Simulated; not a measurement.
# What SrHfO3 (model cell, started as cubic perovskite with Hf in the octahedra) distorts into, part 2 of 2

Wanted: the energy along a soft mode of SrHfO3 (model cell, started as cubic perovskite with Hf in the octahedra) and the structure at the end.

DFT LDA, scalar-relativistic, plane waves, PAW; PAW set soft_1.

So far, highest frequency on the path or at a solved wavevector (cm⁻¹): step 2 (response at finite wavevector) 893. Also lowest frequency on the path (cm⁻¹): step 2 -187.

The structure was built from a prototype and need not be the compound's stable phase.

## (4) The mode frozen in, largest atomic shift 0.45 Å

The atoms are moved along the unstable eigenvector, the largest shift by 0.45 Å, with the cell fixed.

The input, input.yaml:

```yaml
crystal:
  lattice:
    - [0.0, -4.0685590772, -4.0685590772]
    - [0.0, -4.0685590772, 4.0685590772]
    - [-8.1371181544, -4.0685590772, 0.0]
  atoms:
    - { symbol: Sr, position: [0.75, 0.75, 0.5] }
    - { symbol: Sr, position: [0.25, 0.25, 0.5] }
    - { symbol: Sr, position: [0.5, 0.5, 0.0] }
    - { symbol: Sr, position: [0.0, 0.0, 0.0] }
    - { symbol: Hf, position: [0.375, 0.875, 0.25] }
    - { symbol: Hf, position: [0.875, 0.375, 0.25] }
    - { symbol: Hf, position: [0.125, 0.625, 0.75] }
    - { symbol: Hf, position: [0.625, 0.125, 0.75] }
    - { symbol: O, position: [0.6803021342, 0.6803021342, 0.25] }
    - { symbol: O, position: [0.0696978658, 0.0696978658, 0.25] }
    - { symbol: O, position: [0.3196978658, 0.3196978658, 0.75] }
    - { symbol: O, position: [0.9303021342, 0.9303021342, 0.75] }
    - { symbol: O, position: [0.5696978658, 0.1803021342, 0.25] }
    - { symbol: O, position: [0.1803021342, 0.5696978658, 0.25] }
    - { symbol: O, position: [0.4303021342, 0.8196978658, 0.75] }
    - { symbol: O, position: [0.8196978658, 0.4303021342, 0.75] }
    - { symbol: O, position: [0.25, 0.75, 0.5] }
    - { symbol: O, position: [0.75, 0.25, 0.5] }
    - { symbol: O, position: [0.0, 0.5, 0.0] }
    - { symbol: O, position: [0.5, 0.0, 0.0] }
kpoints:
  mp_grid: { grid: [4, 4, 4] }
hamiltonian:
  xc: lda
  pseudopotentials: { kind: paw, paw: { folder: soft_1 }, xc_functional: pbe }
scf:
  occupations: { method: gaussian, width: 0.02 }
output:
  forces: true
  stress: true
  eigenvalues: true
```

On the command line:

```
dft run input.yaml --threads 8 --pin off --max-ram 16384MiB --backend cpu --events-out ev --progress --plain --runs-dir out
```

Numbers of over 12 decimals in the logs are rounded to 6 here.

What it wrote:

```text
[...]
Crystal: 20 atoms, lattice volume = 269.390 Å³
Basis set: ecut = 420 eV, 5299 PW (Γ)
Bands: 130, of which v1, the nominal top of the filled ones, is band 108 counted from 1 (107 counted from 0)
Symmetry: 16 space group operations
[...]
k-points: 13 of 64
[...]
k-point 0: bands = [... 104 lower, 10.0476, 10.1707, 10.1826, 10.1826, 14.0794, 14.0794, 14.4914, 14.9295, ... 13 higher]
  k-point 1: bands = [... 104 lower, 10.0890, 10.0890, 10.1556, 10.1556, 14.4379, 14.4379, 14.5438, 14.8505, ... 13 higher]
  k-point 2: bands = [... 104 lower, 10.1216, 10.1216, 10.2429, 10.2429, 14.6719, 14.6970, 15.1196, 15.1196, ... 13 higher]
  k-point 12: bands = [... 104 lower, 9.8166, 9.8166, 10.0799, 10.0799, 14.9469, 14.9469, 16.1814, 16.1814, ... 13 higher]
[key lines of the parts left out:]
SCF converged after 11 iterations
Free energy (F): -82389.350136 eV
Fermi energy:    12.161130 eV
P = ⅓ Tr σ = -3.6209 GPa (-36.209 kbar)
```

The job ended after 4.3 s (8 threads of Arm Neoverse V2, shared host; peak memory 1.6 GiB).

Numbers from this step:

```
pressure                         : -3.621 GPa
gap on the k-mesh                : 3.836 eV
energy from the undistorted cell : -32.89 meV/atom
```

The energy, extrapolated to zero smearing, is -32.89 meV/atom against the undistorted cell.

The run ends at a pressure of -3.62 GPa, with forces up to 0.083 eV/Å.

## (5) Energy along the mode, all amplitudes (two of the runs are shown above)

An imaginary frequency means negative curvature, so the energy should fall and then rise again as anharmonic terms take over.

Numbers from this step:

```yaml
depth_at_the_lowest_point_sampled: 32.89 meV/atom
largest_atomic_shift_at_that_point: 0.45 Å
```

Table of energy from the parent by largest atomic shift:

```csv
largest atomic shift (Å),energy from the parent (meV/atom)
0.000,0
0.040,-0.611
0.080,-2.40
0.140,-7.05
0.220,-15.8
0.320,-27.2
0.450,-32.9
0.600,-6.37
```

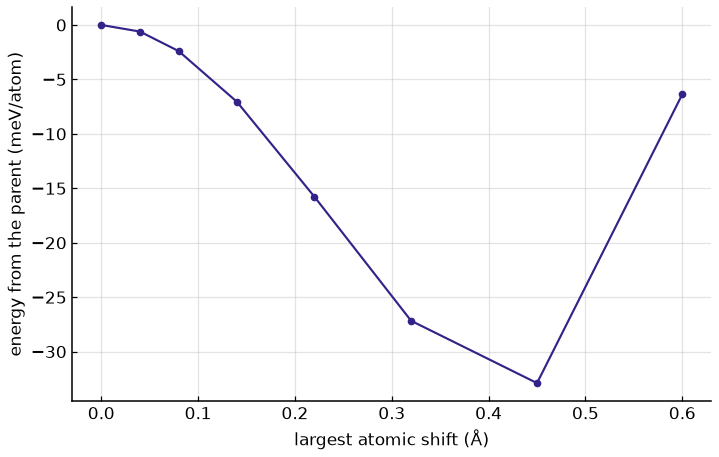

Energy from the parent, plotted against largest atomic shift.

Displacement at unit largest shift by atom:

```csv
atom,x (Å),y (Å),z (Å),size
Sr1,0.00,0.00,0.00,0.00
Sr2,0.00,0.00,0.00,0.00
Sr3,0.00,0.00,0.00,0.00
Sr4,0.00,0.00,0.00,0.00
Hf5,0.00,0.00,0.00,0.00
Hf6,0.00,0.00,0.00,0.00
Hf7,0.00,0.00,0.00,0.00
Hf8,0.00,0.00,0.00,0.00
O9,0.00,-1.00,0.00,1.00
O10,0.00,1.00,0.00,1.00
O11,0.00,1.00,0.00,1.00
O12,0.00,-1.00,0.00,1.00
O13,0.00,0.00,1.00,1.00
O14,0.00,0.00,-1.00,1.00
O15,0.00,0.00,-1.00,1.00
O16,0.00,0.00,1.00,1.00
O17,0.00,0.00,0.00,0.00
O18,0.00,0.00,0.00,0.00
O19,0.00,0.00,0.00,0.00
O20,0.00,0.00,0.00,0.00
```

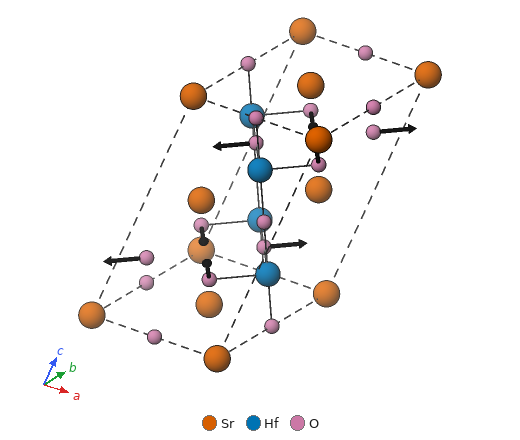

Displacement at unit largest shift as arrows, the longest 1 Å. Some periodic images of atoms are drawn too.

The lowest of the steps tried is at 0.45 Å, 32.9 meV/atom below the parent; the bottom of the well need not coincide with a step.

## (6) Relaxation from the frozen mode

Starting from the lowest point found, all atoms and the cell are let go, so that strain and other modes of the same symmetry can join in.

input.yaml: that of step 4 with these lines changed.

```diff
@@ -32,3 +32,3 @@
 scf:
-  occupations: { method: gaussian, width: 0.02 }
+  occupations: { method: fixed }
 output:
@@ -37 +37,6 @@
   eigenvalues: true
+relax:
+  adjacent_minimum: "off"
+  f_tol: 0.002
+  max_steps: 120
+  cell: { stress_tol: 0.03 }
```

What it wrote:

```text
[...]
Crystal: 20 atoms, lattice volume = 269.390 Å³
Basis set: ecut = 420 eV, 5299 PW (Γ)
Bands: 130, of which v1, the nominal top of the filled ones, is band 108 counted from 1 (107 counted from 0)
Symmetry: 16 space group operations
[...]
k-points: 13 of 64
[...]
SCF iter   1: F=—  HF=-82394.697523 eV  |F-HF|=—  |Δ(HF+E_count)|=         —  Δρ=9.17e-2  dr2=1.86e1  ethr=3.10e-3  ⟨swp⟩=5.1  Hψ=5627  notcnv=0  defer=235
[...]
SCF iter  11: F=-82389.350136 eV  HF=-82389.350136 eV  |F-HF|=1.39e-8  |Δ(HF+E_count)|=   3.61e-9  Δρ=2.52e-6  dr2=1.53e-8  ethr=4.63e-11  ⟨swp⟩=17.4  Hψ=11034  notcnv=0
SCF 1 converged in 11 iterations: F = -82389.350136 eV  dr2 = 1.53e-8
[...]
relax step   1: F+E_penalty+E_count = -82389.35013614 eV  Δ(F+E_penalty+E_count) = +0.000e0 eV  max|allowed force component| = 8.072e-2 eV/Å  Δτ_max = 0.0000 Å  P = -3.621 GPa  Ω = 269.390 Å³  (11 SCF iters, dr2 threshold 1.00e-7 eV, accepted)
Crystal: 20 atoms, lattice volume = 260.233 Å³
Basis set: ecut = 420 eV, 5123 PW (Γ)
[...]
iter 1 solved again at ethr=2.27e-5 eV; its pass at ethr=3.10e-3 eV (dr2=4.90e-2 eV) is discarded
[...]
SCF iter   7: F=-82389.519514 eV  HF=-82389.519514 eV  |F-HF|=6.63e-7  |Δ(HF+E_count)|=   2.39e-7  Δρ=1.59e-5  dr2=5.45e-7  ethr=7.54e-10  ⟨swp⟩=6.2  Hψ=7420  notcnv=0
SCF 2 converged in 7 iterations: F = -82389.519514 eV  dr2 = 5.45e-7
[...]
relax step   2: F+E_penalty+E_count = -82389.51951380 eV  Δ(F+E_penalty+E_count) = -1.694e-1 eV  max|allowed force component| = 4.785e-2 eV/Å  Δτ_max = 0.0280 Å  P = +2.050 GPa  Ω = 260.233 Å³  energy of the carried Pulay correction = +2.857e-2 eV  (7 SCF iters, dr2 threshold 2.00e-6 eV, accepted)
Crystal: 20 atoms, lattice volume = 262.847 Å³
Basis set: ecut = 420 eV, 5147 PW (Γ)
[...]
SCF iter   6: F=-82389.530679 eV  HF=-82389.530679 eV  |F-HF|=1.35e-7  |Δ(HF+E_count)|=   2.02e-6  Δρ=1.02e-5  dr2=2.18e-7  ethr=9.26e-10  ⟨swp⟩=4.7  Hψ=7890  notcnv=0
SCF 3 converged in 6 iterations: F = -82389.530679 eV  dr2 = 2.18e-7
relax step   3: F+E_penalty+E_count = -82389.53067934 eV  Δ(F+E_penalty+E_count) = -1.117e-2 eV  max|allowed force component| = 6.448e-3 eV/Å  Δτ_max = 0.0017 Å  P = +0.069 GPa  Ω = 262.847 Å³  energy of the carried Pulay correction = +2.031e-2 eV  (6 SCF iters, dr2 threshold 2.00e-6 eV, accepted)
[...]
relax step   4: F+E_penalty+E_count = -82389.53075177 eV  Δ(F+E_penalty+E_count) = -7.243e-5 eV  max|allowed force component| = 2.071e-3 eV/Å  Δτ_max = 0.0003 Å  P = -0.003 GPa  Ω = 262.920 Å³  energy of the carried Pulay correction = +2.008e-2 eV  (4 SCF iters, dr2 threshold 2.93e-7 eV, accepted)
[...]
relax step   5: F+E_penalty+E_count = -82389.53075083 eV  Δ(F+E_penalty+E_count) = +9.396e-7 eV  max|allowed force component| = 5.659e-4 eV/Å  Δτ_max = 0.0003 Å  P = -0.002 GPa  Ω = 262.921 Å³  energy of the carried Pulay correction = +2.008e-2 eV  (6 SCF iters, dr2 threshold 2.68e-10 eV, accepted)
[...]
relax step   6: F+E_penalty+E_count = -82389.51517826 eV  Δ(F+E_penalty+E_count) = +1.557e-2 eV  max|allowed force component| = 9.146e-4 eV/Å  Δτ_max = 0.0000 Å  P = -0.112 GPa  Ω = 262.921 Å³  stress off target by 1.65e-1 GPa  SCF on the basis re-selected at this cell (its energy is not comparable with the rows above)  (7 SCF iters)
[...]
relax step   7: F+E_penalty+E_count = -82389.51585340 eV  Δ(F+E_penalty+E_count) = -6.751e-4 eV  max|allowed force component| = 3.879e-4 eV/Å  Δτ_max = 0.0010 Å  P = -0.004 GPa  Ω = 262.740 Å³  energy of the carried Pulay correction = +5.528e-4 eV  (5 SCF iters, dr2 threshold 6.84e-8 eV, accepted)
[...]
SCF iter   1: F=—  HF=-82389.515253 eV  |F-HF|=—  |Δ(HF+E_count)|=         —  Δρ=9.45e-6  dr2=9.97e-8  ethr=4.04e-7  ⟨swp⟩=4.0  Hψ=10799  notcnv=0  defer=259
eigensolver tolerance schedule: the retry pair's looser diagonalisation over-reported the residual by 8744.87 of it (diagonalisation noise at an unbounded share of the residual, at the tolerance the schedule requests for it); recorded, not acted on — ethr = c·dr2/N_el stays at c = 1.0e-1
[...]
SCF iter   2: F=—  HF=-82389.515349 eV  |F-HF|=—  |Δ(HF+E_count)|=   9.64e-5  Δρ=4.12e-6  dr2=2.73e-8  ethr=4.62e-11  ⟨swp⟩=4.0  Hψ=4964  notcnv=0  defer=257
[...]
SCF iter   5: F=-82389.515349 eV  HF=-82389.515349 eV  |F-HF|=8.73e-11  |Δ(HF+E_count)|=  1.16e-10  Δρ=1.83e-7  dr2=5.98e-11  ethr=1.00e-12  ⟨swp⟩=16.2  Hψ=12731  notcnv=0
SCF 8 converged in 5 iterations: F = -82389.515349 eV  dr2 = 5.98e-11
relax step   8: F+E_penalty+E_count = -82389.51534885 eV  Δ(F+E_penalty+E_count) = +5.045e-4 eV  max|allowed force component| = 3.573e-4 eV/Å  Δτ_max = 0.0000 Å  P = -0.006 GPa  Ω = 262.740 Å³  stress off target by 8.08e-3 GPa  SCF on the basis re-selected at this cell (its energy is not comparable with the rows above)  (5 SCF iters)
[...]
SCF converged after 5 iterations
Free energy (F): -82389.515349 eV
[...]
Internal energy: -82389.515349 eV  (E = F + TS)
E sigma→0 (E₀):  -82389.515349 eV
Fermi energy:    10.606234 eV
[...]
--- Forces (eV/Å), atoms counted from 1 ---
  atom   1  Sr    -0.00000000     0.00000000    -0.00000000
  atom   2  Sr     0.00000000    -0.00000000     0.00000000
  atom   3  Sr     0.00000000    -0.00000000    -0.00000000
  atom   4  Sr     0.00000000     0.00000000    -0.00000000
  atom   5  Hf    -0.00019676     0.00000000     0.00000000
  atom   6  Hf    -0.00019676    -0.00000000     0.00000000
  atom   7  Hf     0.00019676     0.00000000     0.00000000
  atom   8  Hf     0.00019676    -0.00000000     0.00000000
  atom   9  O      0.00024128    -0.00035733    -0.00000000
  atom  10  O      0.00024128     0.00035733     0.00000000
  atom  11  O     -0.00024128     0.00035733     0.00000000
  atom  12  O     -0.00024128    -0.00035733    -0.00000000
  atom  13  O      0.00024128     0.00000000     0.00035733
  atom  14  O      0.00024128    -0.00000000    -0.00035733
  atom  15  O     -0.00024128    -0.00000000    -0.00035733
  atom  16  O     -0.00024128     0.00000000     0.00035733
  atom  17  O      0.00000000    -0.00000000     0.00000000
  atom  18  O     -0.00000000     0.00000000     0.00000000
  atom  19  O      0.00000000     0.00000000    -0.00000000
  atom  20  O      0.00000000     0.00000000    -0.00000000
  max |Σ_I F_I| component: 3.36e-18 eV/Å
--- Stress (GPa, compression-positive) ---
       -0.001726       0.000000       0.000000
        0.000000      -0.008081      -0.000000
        0.000000      -0.000000      -0.008081
  P = ⅓ Tr σ = -0.0060 GPa (-0.060 kbar)
--- Band table (eV; the first three rows and the last of 13) ---
  k-point 0: bands = [... 104 lower, 10.4906, 10.5018, 10.6062, 10.6062, 14.4238, 14.4238, 15.0459, 15.4507, ... 18 higher]
  k-point 1: bands = [... 104 lower, 10.4999, 10.4999, 10.5819, 10.5819, 14.7675, 14.7675, 15.0947, 15.3784, ... 18 higher]
  k-point 2: bands = [... 104 lower, 10.5550, 10.5550, 10.5647, 10.5647, 15.2149, 15.2357, 15.4175, 15.4175, ... 18 higher]
  k-point 12: bands = [... 104 lower, 10.2435, 10.2435, 10.3765, 10.3765, 15.3365, 15.3365, 16.7176, 16.7176, ... 18 higher]
--- Relaxed structure (6 steps of the walk, 6 accepted, 2 SCFs on fresh bases) ---
  F+E_penalty+E_count = -82389.51534885 eV   max|allowed force component| = 3.573e-4 eV/Å   (the final SCF, on the basis selected at the relaxed cell)
  cell:  # Å, volume = 262.7402 Å³
    - [0, -3.999342, -3.999342]
    - [0, -3.999342, 3.999342]
    - [-8.213336, -3.999342, 0]
  atoms:
    - { symbol: Sr, position: [0.75, 0.75, 0.5] }
    - { symbol: Sr, position: [0.25, 0.25, 0.5] }
    - { symbol: Sr, position: [0.5, 0.5, 0] }
    - { symbol: Sr, position: [1.7369284173712998e-19, 0, 0] }
    - { symbol: Hf, position: [0.374814, 0.874814, 0.250371] }
    - { symbol: Hf, position: [0.874814, 0.374814, 0.250371] }
    - { symbol: Hf, position: [0.125186, 0.625186, 0.749629] }
    - { symbol: Hf, position: [0.625186, 0.125186, 0.749629] }
    - { symbol: O, position: [0.683335, 0.683335, 0.250548] }
    - { symbol: O, position: [0.066117, 0.066117, 0.250548] }
    - { symbol: O, position: [0.316665, 0.316665, 0.749452] }
    - { symbol: O, position: [0.933883, 0.933883, 0.749452] }
    - { symbol: O, position: [0.566117, 0.183335, 0.250548] }
    - { symbol: O, position: [0.183335, 0.566117, 0.250548] }
    - { symbol: O, position: [0.433883, 0.816665, 0.749452] }
    - { symbol: O, position: [0.816665, 0.433883, 0.749452] }
    - { symbol: O, position: [0.25, 0.75, 0.5] }
    - { symbol: O, position: [0.75, 0.25, 0.5] }
    - { symbol: O, position: [0.0, 0.5, 0] }
    - { symbol: O, position: [0.5, 0.0, 0] }
```

Run time: 35 s. Hardware: 8 threads; peak memory 1.7 GiB; 4.5 min of CPU time.

Step by step:

```csv
step,energy less that of the first step (eV),largest force component (eV/Å),pressure (GPa),volume (Å³)
1,0.0000,0.0807,-3.62,269.39
2,-0.1694,0.0478,2.05,260.23
3,-0.1805,0.0064,0.07,262.85
4,-0.1806,0.0021,0.00,262.92
5,-0.1806,0.0006,0.00,262.92
6*,-0.1650,0.0009,-0.11,262.92
7,-0.1657,0.0004,0.00,262.74
8*,-0.1652,0.0004,-0.01,262.74
```

Relaxation steps marked * repeat the geometry before them on a plane-wave basis chosen anew for their cell, so energy and pressure can jump there.

Forces are held to the 16 operations that the run works with; a distortion that breaks them can't arise in this run.

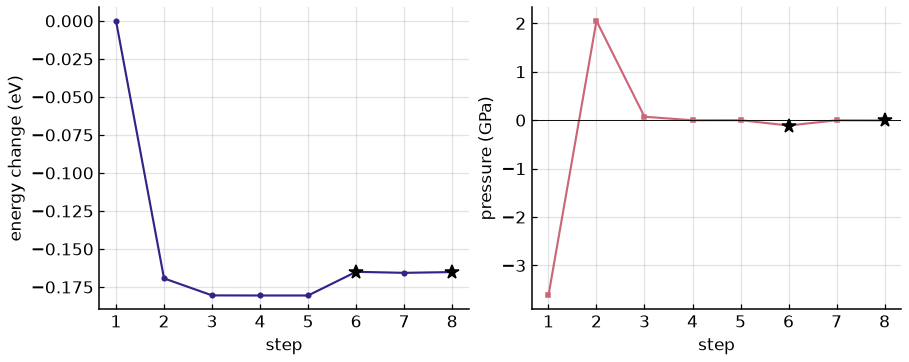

Energy and pressure along the relaxation. Stars mark steps on a basis chosen anew.

```csv
"conventional cell, symmetrised",before,after,change
a (Å),5.754,5.656,-1.7 %
b (Å),5.754,5.656,-1.7 %
c (Å),16.274,16.427,+0.9 %
volume (Å³/atom),13.47,13.14,-2.5 %
```

The atoms that moved most (Å, as changes of fractional coordinates times the final cell):

```csv
atom,dx,dy,dz,length
O16,0.005,0.000,0.026,0.027
O15,0.005,0.000,-0.026,0.027
O10,-0.005,0.026,0.000,0.027
O13,-0.005,0.000,0.026,0.027
O14,-0.005,0.000,-0.026,0.027
O9,-0.005,-0.026,0.000,0.027
O11,0.005,0.026,0.000,0.027
O12,0.005,-0.026,0.000,0.027
```

This step gave:

* pressure: -0.005963 GPa
* gap on the k-mesh: 3.818 eV
* volume per atom: 13.14 Å³

The distorted start has space group I4/mcm; the relaxation ends in I4/mcm.

## (7) The new phase in its own primitive cell

The relaxed structure is symmetrised, reduced to its primitive cell and relaxed tightly, as its phonons need.

The input, input.yaml:

```yaml
crystal:
  lattice:
    - [-2.8279614956, 2.8279614956, 8.2133356502]
    - [2.8279614956, -2.8279614956, 8.2133356502]
    - [2.8279614956, 2.8279614956, -8.2133356502]
  atoms:
    - { symbol: Sr, position: [0.75, 0.25, 0.5] }
    - { symbol: Sr, position: [0.25, 0.75, 0.5] }
    - { symbol: Sr, position: [0.0, 0.5, 0.5] }
    - { symbol: Sr, position: [0.5, 0.0, 0.5] }
    - { symbol: Hf, position: [0.625185714, 0.625185714, 0.0] }
    - { symbol: Hf, position: [0.125185714, 0.125185714, 0.0] }
    - { symbol: Hf, position: [0.874814286, 0.874814286, 0.0] }
    - { symbol: Hf, position: [0.374814286, 0.374814286, 0.0] }
    - { symbol: O, position: [0.4338828404, 0.9338828404, 0.11721744] }
    - { symbol: O, position: [0.8166654004, 0.3166654004, 0.88278256] }
    - { symbol: O, position: [0.5661171596, 0.0661171596, 0.88278256] }
    - { symbol: O, position: [0.1833345996, 0.6833345996, 0.11721744] }
    - { symbol: O, position: [0.9338828404, 0.8166654004, 0.5] }
    - { symbol: O, position: [0.3166654004, 0.4338828404, 0.5] }
    - { symbol: O, position: [0.0661171596, 0.1833345996, 0.5] }
    - { symbol: O, position: [0.6833345996, 0.5661171596, 0.5] }
    - { symbol: O, position: [0.75, 0.75, 0.0] }
    - { symbol: O, position: [0.25, 0.25, 0.0] }
    - { symbol: O, position: [0.0, 0.0, 0.0] }
    - { symbol: O, position: [0.5, 0.5, 0.0] }
kpoints:
  mp_grid: { grid: [6, 6, 6] }
hamiltonian:
  xc: lda
  pseudopotentials: { kind: paw, paw: { folder: soft_1 }, xc_functional: pbe }
scf:
  occupations: { method: fixed }
output:
  forces: true
  stress: true
  eigenvalues: true
relax:
  adjacent_minimum: "off"
  f_tol: 0.001
  max_steps: 60
  cell: { stress_tol: 0.01 }
```

What it wrote:

```text
[...]
- { symbol: O, position: [0.183355, 0.683355, 0.117253] }
    - { symbol: O, position: [0.933898, 0.816645, 0.500000] }
    - { symbol: O, position: [0.316645, 0.433898, 0.5] }
    - { symbol: O, position: [0.066102, 0.183355, 0.5] }
    - { symbol: O, position: [0.683355, 0.566102, 0.5] }
    - { symbol: O, position: [0.750000, 0.750000, 0] }
    - { symbol: O, position: [0.25, 0.25, 0] }
    - { symbol: O, position: [0, 0, 0] }
    - { symbol: O, position: [0.5, 0.5, 0] }
[key lines of the parts left out:]
SCF converged after 8 iterations
Free energy (F): -82389.516082 eV
Fermi energy:    10.607380 eV
P = ⅓ Tr σ = 0.0041 GPa (0.041 kbar)
```

Run time: 30 s. Hardware: 8 threads; peak memory 1.9 GiB.

Little changed from the start: no atom moved by 0.005 Å and no cell edge by 0.1 %.

This step gave:

```
pressure           : 0.004053 GPa
direct gap on mesh : 3.818 eV
```

The largest force component left is 0.33 meV/Å and the pressure is 0.004 GPa, within the tolerances set. The cell now holds 13.14 Å³/atom.

## (8) The phases reached

The phases reached along the modes that were followed are set side by side.

Energies are those of the first relaxation, on the mesh of the frozen mode; space group, volume and gap are those of the last relaxation. Phases, by row:

```csv
mode frozen in,space group,energy from parent (meV/atom),volume (Å³/atom),gap on mesh (eV),lowest zone-centre optical mode (cm⁻¹),largest shift (Å)
parent,Pm-3m,0,13.47,3.701,–,–
"q = (-0.5, -0.5, -0.5), 187i cm⁻¹",I4/mcm,-45.61,13.12,4.057,-79.7,0.477
"q = (-0.5, -0.5, -0.5), 187i cm⁻¹",R-3c,-46.96,13.16,4.015,-50.7,0.391
"q = (-0.5, -0.5, -0.5), 187i cm⁻¹",Imma,-49.89,13.13,3.955,74.2,0.476
"q = (0.25, -0.5, -0.5), 181i cm⁻¹",I4/mcm,-41.15,13.14,3.818,–,0.469
```

## (9) What came out

```
unstable mode of the parent                                                      : q = (0.25, -0.5, -0.5), 180i cm⁻¹
depth at the lowest point sampled                                                : 32.9 meV/atom
largest atomic shift at that point                                               : 0.45 Å
space group reached (within 0.01 Å)                                              : I4/mcm
energy gained over the parent (first relaxation, on the mesh of the frozen mode) : 41.2 meV/atom
volume per atom, phase reached                                                   : 13.1 Å³
gap on the k-mesh, phase reached                                                 : 3.82 eV
```

Along this mode the structure falls into I4/mcm, 41.2 meV/atom below the parent. At the parent's cell the well is 32.89 meV/atom deep on the steps tried, with its lowest point at a shift of 0.45 Å. Relaxing atoms and cell changes the gain by +8.26 meV/atom against the lowest step (energies at zero smearing). The modes of the phase reached were not computed on this path. Of the 4 patterns followed to their end from this parent, this one ends 8.74 meV/atom above the lowest, Imma. Each path keeps the symmetry of its pattern, so a lower phase may lie along a pattern not tried. Spin-orbit coupling is left out, which can matter for the heavy elements here. The PAW files were made for PBE and serve the other functionals too. The starting cell was built on a prototype and not taken from a measurement, so the phase need not exist.

[Logs are printed without paths, hosts, clocks, repeated set-up lines and the standing remarks that a program may print on its own settings, such as how far it seeks lower states.]

[Hosts, paths, dates, database ids (printed as entryN), source tags and the programs' standing remarks are cut or masked in the printed files.]
